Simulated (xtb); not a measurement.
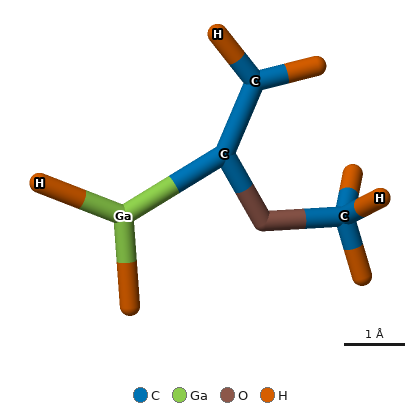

Fig. 1: The structure as given in the input (stick view, seen at a tilt). Sticks mark near contacts.

## Run report: C₃H₇GaO, frequency calculation (part 1 of 2)

- system: C₃H₇GaO
- method: GFN2-xTB (xtb 6.7.1)

The geometry was optimised with GFN2-xTB.

**Input (struc.xyz)**
```
12

C     -0.55000400     1.49872700    -0.40073500
C     -0.21480200     0.46745800     0.36104000
Ga    -0.14916300    -0.14054900     2.26496900
O      0.29640200    -0.74484900    -0.05392500
C      0.50761800    -0.96694200    -1.43359500
H     -0.93980300     2.38887100     0.06559700
H     -0.46133700     1.51763000    -1.47739800
H     -0.60006800     0.67686200     3.55505400
H      0.41191400    -1.58652300     2.46793900
H      0.90873100    -1.97444600    -1.52789100
H      1.22469300    -0.24487900    -1.83564200
H     -0.43418900    -0.89136200    -1.98541400
```

**File xcontrol**
```
$hess
   sccacc=0.005
$end
```

Launch command:
```bash
xtb struc.xyz -I xcontrol --hess --gfn 2 > struc.out
```

**What the program printed**
```
* xtb version 6.7.1
   ID    Z sym.   atoms
    1    6 C      1, 2, 5
    2   31 Ga     3
    3    8 O      4
    4    1 H      6-12

           -------------------------------------------------
          |                Calculation Setup                |
           -------------------------------------------------

          program call               : xtb struc.xyz -I xcontrol --hess --gfn 2
          coordinate file            : struc.xyz
          omp threads                :                     1

molecular fragmentation (1/2 indicates fragments):
111121112222
# atoms in fragment 1/2:     7     5
 fragment masses (1/2) :      112.77       16.04
CMA distance (Bohr)    :   5.569
constraining FC (au)   :  0.0500

           -------------------------------------------------
          |                 G F N 2 - x T B                 |
           -------------------------------------------------

      * Hamiltonian:
        H0-scaling (s, p, d)           1.850000    2.230000    2.230000
        zeta-weighting                 0.500000
      * Dispersion:
        s8                             2.700000
        a1                             0.520000
        a2                             5.000000
        s9                             5.000000
      * Repulsion:
        kExp                           1.500000    1.000000
        rExp                           1.000000
      * Coulomb:
        alpha                          2.000000
        third order                    shell-resolved
        anisotropic                    true
        a3                             3.000000
        a5                             4.000000
        cn-shift                       1.200000
        cn-exp                         4.000000
        max-rad                        5.000000

          ...................................................
          :                      SETUP                      :
          :.................................................:
          :  # basis functions                  33          :
          :  # atomic orbitals                  32          :
          :  # shells                           18          :
          :  # electrons                        28          :
          :  max. iterations                   250          :
          :  Hamiltonian                  GFN2-xTB          :
          :  restarted?                      false          :
          :  GBSA solvation                  false          :
          :  PC potential                    false          :
          :  electronic temp.          300.0000000     K    :
          :  accuracy                    1.0000000          :
          :  -> integral cutoff          0.2500000E+02      :
          :  -> integral neglect         0.1000000E-07      :
          :  -> SCF convergence          0.1000000E-05 Eh   :
          :  -> wf. convergence          0.1000000E-03 e    :
          :  Broyden damping             0.4000000          :
          :  net charge                          0          :
          :  unpaired electrons                  0          :
          ...................................................

 iter      E             dE          RMSdq      gap      omega  full diag
   1    -15.2785332 -0.152785E+02  0.149E+01    4.05       0.0  T
   2    -15.3389874 -0.604541E-01  0.913E+00    4.51       1.0  T
   3    -15.2866538  0.523336E-01  0.358E+00    4.49       1.0  T
   4    -15.3358415 -0.491878E-01  0.138E+00    4.59       1.0  T
   5    -15.3529634 -0.171219E-01  0.302E-01    4.64       1.0  T
   6    -15.3533156 -0.352237E-03  0.137E-01    4.61       1.0  T
   7    -15.3533250 -0.933303E-05  0.626E-02    4.60       1.0  T
   8    -15.3533270 -0.201580E-05  0.100E-02    4.60       2.9  T
   9    -15.3533270 -0.442245E-07  0.546E-03    4.60       5.3  T
  10    -15.3533270 -0.164708E-07  0.262E-03    4.60      11.0  T
  11    -15.3533270 -0.520576E-08  0.814E-04    4.60      35.5  T
  12    -15.3533270 -0.614339E-09  0.111E-04    4.60     259.2  T

   *** convergence criteria satisfied after 12 iterations ***

         #    Occupation            Energy/Eh            Energy/eV
      -------------------------------------------------------------
         1        2.0000           -0.7209954             -19.6193
       ...           ...                  ...                  ...
         8        2.0000           -0.5161536             -14.0453
         9        2.0000           -0.4815245             -13.1029
        10        2.0000           -0.4727316             -12.8637
        11        2.0000           -0.4638575             -12.6222
        12        2.0000           -0.4119902             -11.2108
        13        2.0000           -0.3942297             -10.7275
        14        2.0000           -0.3904917             -10.6258 (HOMO)
        15                         -0.2213060              -6.0220 (LUMO)
        16                         -0.2106628              -5.7324
        17                         -0.1587524              -4.3199
        18                         -0.0931411              -2.5345
        19                         -0.0380860              -1.0364
       ...                                ...                  ...
        32                          1.2622266              34.3469
      -------------------------------------------------------------
                  HL-Gap            0.1691857 Eh            4.6038 eV
             Fermi-level           -0.3058988 Eh           -8.3239 eV

 SCC (total)                   0 d,  0 h,  0 min,  0.006 sec
 SCC setup                      ...        0 min,  0.000 sec (  1.133%)
 Dispersion                     ...        0 min,  0.000 sec (  0.687%)
 classical contributions        ...        0 min,  0.000 sec (  0.258%)
 integral evaluation            ...        0 min,  0.001 sec ( 14.184%)
 iterations                     ...        0 min,  0.003 sec ( 50.569%)
 molecular gradient             ...        0 min,  0.002 sec ( 31.721%)
 printout                       ...        0 min,  0.000 sec (  1.281%)

         :::::::::::::::::::::::::::::::::::::::::::::::::::::
         ::                     SUMMARY                     ::
         :::::::::::::::::::::::::::::::::::::::::::::::::::::
         :: total energy             -15.187039396794 Eh    ::
         :: gradient norm              0.000061379198 Eh/a0 ::
         :: HOMO-LUMO gap              4.603778233538 eV    ::
         ::.................................................::
         :: SCC energy               -15.353318780840 Eh    ::
         :: -> isotropic ES            0.021771829999 Eh    ::
         :: -> anisotropic ES          0.005196388740 Eh    ::
         :: -> anisotropic XC          0.003923684915 Eh    ::
         :: -> dispersion             -0.006838746167 Eh    ::
         :: repulsion energy           0.166279384046 Eh    ::
         :: add. restraining           0.000000000000 Eh    ::
         :: total charge              -0.000000000000 e     ::
         :::::::::::::::::::::::::::::::::::::::::::::::::::::

           -------------------------------------------------
          |                Numerical Hessian                |
           -------------------------------------------------
step length          :   0.00500
SCC accuracy         :   0.00500
Hessian scale factor :   1.00000
frozen atoms in %    :   0.00000    0
RMS gradient         :   0.00006
estimated CPU  time      0.01 min

writing file <hessian>.

 projected vibrational frequencies (cm⁻¹)
eigval :       -0.00    -0.00    -0.00     0.00     0.00     0.00
eigval :      109.88   134.95   139.11   205.39   270.45   305.61
eigval :      332.69   430.69   446.13   615.49   707.37   707.65
eigval :      830.52   883.99  1023.57  1112.51  1122.30  1155.61
eigval :     1380.06  1398.87  1460.48  1476.76  1535.65  1647.49
eigval :     1667.35  2944.40  2954.92  3028.21  3054.87  3099.86
           -------------------------------------------------
          |                Property Printout                |
           -------------------------------------------------

    * Orbital Energies and Occupations

         #    Occupation            Energy/Eh            Energy/eV
      -------------------------------------------------------------
         1        2.0000           -0.7209952             -19.6193
         2        2.0000           -0.6583983             -17.9159
         3        2.0000           -0.6237224             -16.9724
         4        2.0000           -0.5808971             -15.8070
         5        2.0000           -0.5698414             -15.5062
         6        2.0000           -0.5600887             -15.2408
         7        2.0000           -0.5336188             -14.5205
         8        2.0000           -0.5161536             -14.0453
         9        2.0000           -0.4815245             -13.1029
        10        2.0000           -0.4727314             -12.8637
        11        2.0000           -0.4638575             -12.6222
        12        2.0000           -0.4119899             -11.2108
        13        2.0000           -0.3942294             -10.7275
        14        2.0000           -0.3904916             -10.6258 (HOMO)
        15                         -0.2213056              -6.0220 (LUMO)
        16                         -0.2106622              -5.7324
        17                         -0.1587519              -4.3199
        18                         -0.0931406              -2.5345
        19                         -0.0380853              -1.0364
        20                         -0.0192061              -0.5226
        21                          0.0403256               1.0973
        22                          0.0584429               1.5903
        23                          0.1195658               3.2536
        24                          0.1452704               3.9530
        25                          0.1904039               5.1812
       ...                                ...                  ...
        32                          1.2622271              34.3469
      -------------------------------------------------------------
                  HL-Gap            0.1691860 Eh            4.6038 eV
             Fermi-level           -0.3058986 Eh           -8.3239 eV

     #   Z          covCN         q      C6AA      α(0)
     1   6 C        2.835    -0.121    31.074     9.135
     2   6 C        2.708     0.056    26.713     8.460
     3  31 Ga       2.898     0.131   215.419    32.914
     4   8 O        1.944    -0.206    17.396     5.633
     5   6 C        3.637     0.026    20.501     6.514
     6   1 H        0.926     0.051     2.303     2.373
     7   1 H        0.926     0.041     2.434     2.440
     8   1 H        0.892    -0.080     4.911     3.468
     9   1 H        0.902    -0.063     4.438     3.296
    10   1 H        0.925     0.065     2.142     2.289
    11   1 H        0.924     0.050     2.325     2.385
    12   1 H        0.924     0.050     2.326     2.385

 Mol. C6AA /au·bohr⁶  :       2064.471802
 Mol. C8AA /au·bohr⁸  :      86227.868823
 Mol. α(0) /au        :         81.290653
```

Run time: the xtb run behind this (12 atoms in its input) took 0.41 s of wall time on one thread of Intel Xeon Platinum 8488C (Sapphire Rapids). The host was shared, so the time is rough.
